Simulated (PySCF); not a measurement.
# Atomic calculation for Ds⁶⁸⁺

Ds⁶⁸⁺, configuration 1s2 2s2 2p6 3s2 3p6 3d10 4s2 4p6 4d6, multiplicity 5. Computed at this level: unrestricted B97-3, even-tempered 17s11p8d4f3g, non-relativistic, point nucleus (PySCF).

**Input file**
```python
from pyscf import gto, scf, dft, mp, cc
mol = gto.M(atom="Ds 0 0 0", charge=68, spin=4, symmetry="D2h",
            basis=gto.etbs([(0, 17, 12, 2.5), (1, 11, 16, 2.5), (2, 8, 16, 2.5), (3, 4, 69, 2.7), (4, 3, 100, 2.7)]))
mf = dft.UKS(mol, xc="HYB_GGA_XC_B97_3")
mf.irrep_nelec = {'Ag': (8, 6), 'B1g': (2, 2), 'B2g': (2, 1), 'B3g': (2, 1), 'B1u': (3, 3), 'B2u': (3, 3), 'B3u': (3, 3)}
mf.kernel()
```

The script is an equivalent of what the driver set up; the driver started from orbitals of its own, so the log can be shorter than this script's would be, and it computed the properties (radii, ⟨L²⟩, response) afterwards. It held the occupations shell by shell, which the script's counts by irreducible representation don't always enforce.

Hardware: 1 CPU thread, shared host.

**Output (extracts)**
```
damping factor = 0
level_shift factor = 0
DIIS = <class 'pyscf.scf.diis.CDIIS'>
diis_start_cycle = 1
diis_space = 10
diis_damp = 0
SCF conv_tol = 1e-09
SCF conv_tol_grad = None
number electrons alpha = 23  beta = 19
XC functionals = HYB_GGA_XC_B97_3
    T. W. Keal and D. J. Tozer.,  J. Chem. Phys. 123, 121103 (2005)
cycle= 1 E= -35283.0941187473  delta_E= -0.0129  |g|= 0.0354  |ddm|= 0.0776
cycle= 2 E= -35283.0941224686  delta_E= -3.72e-06  |g|= 0.00122  |ddm|= 0.0022
cycle= 3 E= -35283.0941224761  delta_E= -7.53e-09  |g|= 0.000122  |ddm|= 7.04e-05
cycle= 4 E= -35283.0941224762  delta_E= -9.46e-11  |g|= 6.69e-06  |ddm|= 6.19e-06
converged SCF energy = -35283.0941224762  <S^2> = 6.0000369  2S+1 = 5.0000148
```

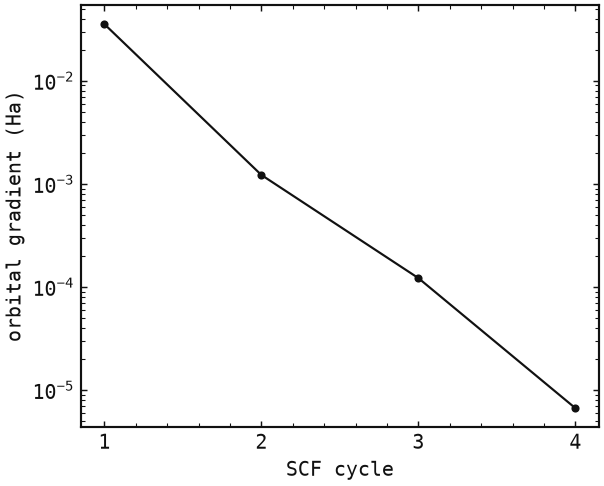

Convergence: orbital gradient against the SCF cycle. The residual falls at every step. It goes from 0.035 to 6.7×10⁻⁶ in 4 steps.

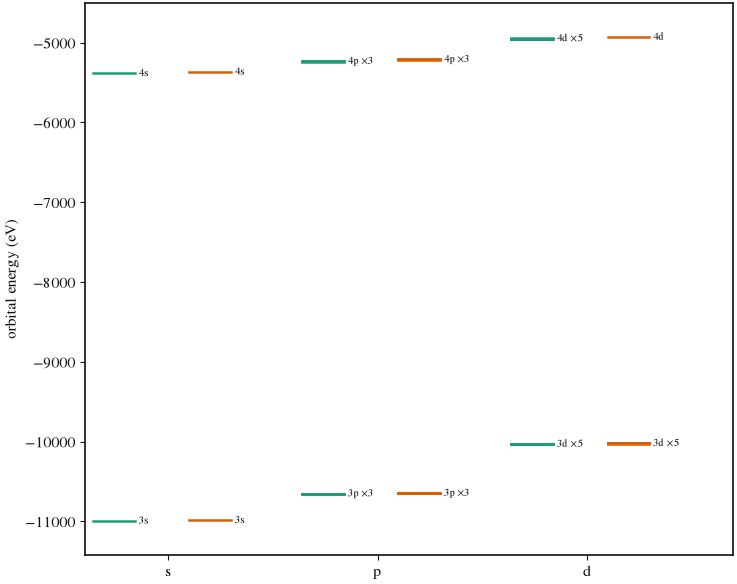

Orbital energies of the mean field, from the top down to −10.99 keV, by angular momentum, α spin at the left of each column and β at the right; ×n counts the orbitals under one label. The highest filled orbital is 4d β at −4931 eV, the lowest empty one d β at −4908 eV.

**Key numbers**

| quantity | value |
| --- | --- |
| outcome | converged |
| total energy | −35283.0941 hartree |
| kinetic energy | 35275.7529 hartree |
| ⟨S²⟩ | 6.000 |
| ⟨L²⟩ | 6.00 |
| SCF iterations | 4 |
| CPU time | 5.6 s (integrals apart) |

**Remarks**

Relativity is left out, which matters for an atom this heavy.
